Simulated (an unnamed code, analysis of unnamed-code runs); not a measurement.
# AlN (P6_3mc): the host for defect calculations, part 3 of 3

Aim: the runs on the perfect crystal AlN (P6_3mc) that a defect calculation needs first.

unnamed code; plane-wave PAW DFT, PBEsol; relaxation of the defect-free supercell from its symmetric sites (the session's first sound run).

So far: The structure; Defect free supercell relaxed from its symmetric sites; Defect free supercell relaxed from displaced atoms.

### Step 3. Defect free supercell relaxed from displaced atoms (continued)

Level of this step: plane-wave PAW DFT, PBEsol; relaxation of the defect-free supercell from random displacements, a test of the host's stability (unnamed code).

Step by step:

| step | energy less that of the first step (eV) | largest force component (eV/Å) |
| --- | --- | --- |
| 1 | 0.0000 | 4.0868 |
| 2 | -4.6393 | 1.9960 |
| 3 | -6.8422 | 0.0247 |
| 4 | -6.8422 | 0.0247 |
| 5 | -6.8427 | 0.0005 |

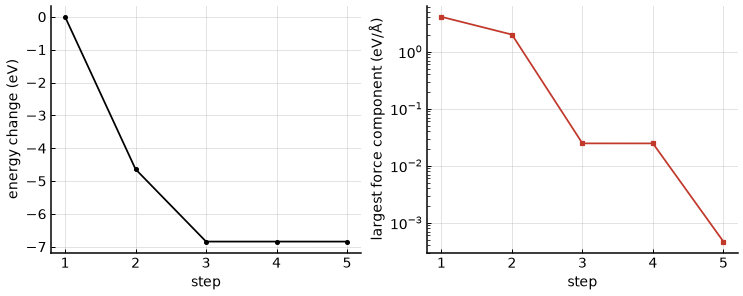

Energy and largest force along the relaxation.

The relaxation ends 71 meV an atom lower than the displaced start, with a largest force component of 4.7e-4 eV/Å.

### Step 4. Outcome

| Property | Result |
| --- | --- |
| supercell relaxed in its symmetry less the displaced and relaxed one | 0.000 eV |

What this shows: The energy fell by 6.843 eV from the randomly displaced start; the atoms end within 0.005 Å of the sites as typed, once the mean shift is taken out. The displaced cell ends within 0.01 eV of the symmetric one relaxed in its symmetry, so no lower structure shows in this supercell. All at zero temperature.

What the underlying runs cost (unnamed code, relaxation of atoms, PBEsol, AlN, 96 atoms, k-mesh 1×1×1, cutoff 420 eV): 2 runs, 7 to 22 s each, on 4 threads of Arm Neoverse V2, shared host.

[Hosts, paths, dates, database ids (printed as entryN), source tags and the programs' standing remarks are cut or masked in the printed files.]

[Runs of the host that timed out are not shown.]

[For some hosts the program warned that the k-mesh of the response run may be too coarse for force constants and the static dielectric constant; such warnings are not always shown.]
